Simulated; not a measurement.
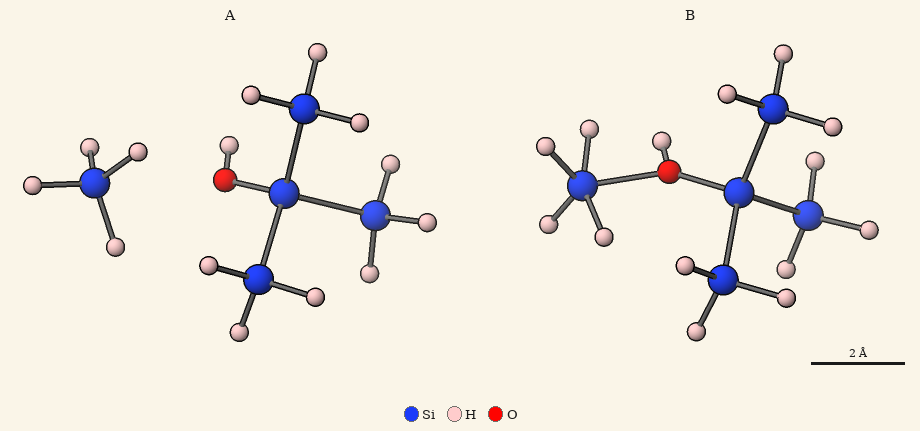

Two geometries of Si5H14O (started from a transition state, displaced along its imaginary mode), drawn at one scale. One is the start of a relaxation, the other its converged end. Style: ball-and-stick. Shown at a tilt.

Theory: RKS PBE0-D4/def2-TZVP. (force threshold 0.005 eV/Å; at most 200 steps)

### Which of the two is the end point?

Structure A is the relaxed one. An H atom moves most after the best rigid fit: 2.58 Å. By element the largest moves are H 2.58 Å, Si 0.82 Å, O 0.71 Å. Some distances before and after: H–Si 2.076 → 3.583 Å, O–Si 1.911 → 3.122 Å, H–O 0.838 → 0.959 Å, O–Si 1.758 → 1.670 Å. Bonds break, among them: O–Si (1.91 → 3.12 Å). Bond angles that change, for instance: H–Si–H 156.9° → 110.5°, H–Si–H 90.5° → 110.2°, H–Si–H 96.0° → 108.6°. After 58 accepted moves (65 points after the start) the energy has fallen by 45.7 kcal/mol. The largest force component goes from 10 to 0.0036 eV/Å. The line search rejected the trial steps at points 29, 40, 42, 44, 51, 54, 62 of the run, counted from 0. The forces were under the threshold at step 59 (counted from 0), but the run went on from there.

Time and hardware: the PBE0-D4/def2-TZVP run behind this (20 atoms in its input) took 1.8 min of wall time on one NVIDIA H100 GPU, with 4 threads of AMD EPYC 7R13. Command: `dft run in.yaml --threads 4 --pin off --events-out ev --progress --plain --max-ram 63488MiB --backend cuda --devices 0, --max-vram 37GiB`. The host and GPU were shared, and the program was a development build.
